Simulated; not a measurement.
Consider C$_{10}$H$_{12}$N$_{2}$Ru (Ru(C5H4NH2)2).

The calculation's input:

```
crystal:
  periodic: [false, false, false]
  atoms:
    - {symbol: Ru, position_ang: [-0.000780, 0.000112, 0.000041]}
    - {symbol: C, position_ang: [0.224747, 1.215997, 1.862406]}
    - {symbol: N, position_ang: [0.481943, 2.588890, 1.941690]}
    - {symbol: C, position_ang: [-1.077161, 0.593065, 1.801997]}
    - {symbol: C, position_ang: [-0.891959, -0.842499, 1.791227]}
    - {symbol: C, position_ang: [0.519918, -1.107323, 1.792980]}
    - {symbol: C, position_ang: [1.212638, 0.163636, 1.804876]}
    - {symbol: H, position_ang: [1.379864, 2.814767, 2.373795]}
    - {symbol: H, position_ang: [-0.272863, 3.124352, 2.374804]}
    - {symbol: H, position_ang: [-2.038158, 1.122352, 1.831170]}
    - {symbol: H, position_ang: [-1.691623, -1.593416, 1.793055]}
    - {symbol: H, position_ang: [0.993108, -2.096983, 1.796416]}
    - {symbol: H, position_ang: [2.300037, 0.308790, 1.836750]}
    - {symbol: C, position_ang: [-0.223134, -1.216302, -1.862449]}
    - {symbol: N, position_ang: [-0.477222, -2.589774, -1.941978]}
    - {symbol: C, position_ang: [-1.213588, -0.166363, -1.805159]}
    - {symbol: C, position_ang: [-0.523957, 1.106241, -1.793024]}
    - {symbol: C, position_ang: [0.888576, 0.844946, -1.790846]}
    - {symbol: C, position_ang: [1.077248, -0.590197, -1.801629]}
    - {symbol: H, position_ang: [0.280042, -3.123818, -2.372507]}
    - {symbol: H, position_ang: [-1.373327, -2.817719, -2.376825]}
    - {symbol: H, position_ang: [-2.300620, -0.314150, -1.837279]}
    - {symbol: H, position_ang: [-0.999602, 2.094721, -1.796462]}
    - {symbol: H, position_ang: [1.686366, 1.597857, -1.792368]}
    - {symbol: H, position_ang: [2.039530, -1.117159, -1.830703]}
basis:
  gaussian: {orbitals: def2-TZVP, initial_orbitals: start.molden}
hamiltonian: {xc: pbe0, dispersion: d4}
scf: {omitted_lower_state_checks: [starts]}
output: {forces: true, orbitals: {seedname: orbitals}}
```

Launched as:

```sh
dft run in.yaml --threads 4 --pin off --events-out ev --progress --plain --max-ram 6963MiB
```

Geometry: PBE-D4/def2-SVP; core potentials replace the inner electrons of Ru; not at a stationary point (largest force 0.7 eV/Å).

Level of theory: RKS PBE0-D4/def2-TZVP.

What can the converged electron density and electron localisation function tell about the bonding?

Answer. C–N (1.40 Å): ρ at the midpoint is about 2.1 e/Å³; the ELF peaks at about 0.90 between the atoms (localised, covalent bonding).
C–C (1.44 Å): ρ at the midpoint is about 1.9 e/Å³; the ELF peaks at about 0.95 between the atoms, as expected for localised, covalent bonding.
C–H (1.10 Å): ρ is about 2 e/Å³ halfway; the ELF climbs to about 1 towards the hydrogen, as it does in any bond to H (a covalent bond by its length).

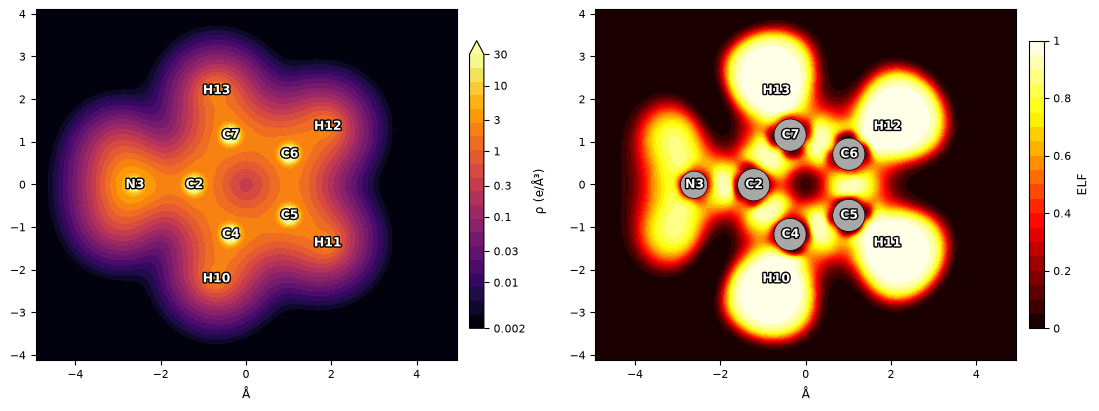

Computed electron density and electron localisation function on the plane of atoms C4, C5 and H11, in this order. Grey discs cover the atomic cores in the ELF map. 

The PBE0-D4/def2-TZVP single point behind this (25 atoms in its input) needed 47 s (wall time) on 4 threads of Arm Neoverse V2. The host was shared, and the program was a development build.
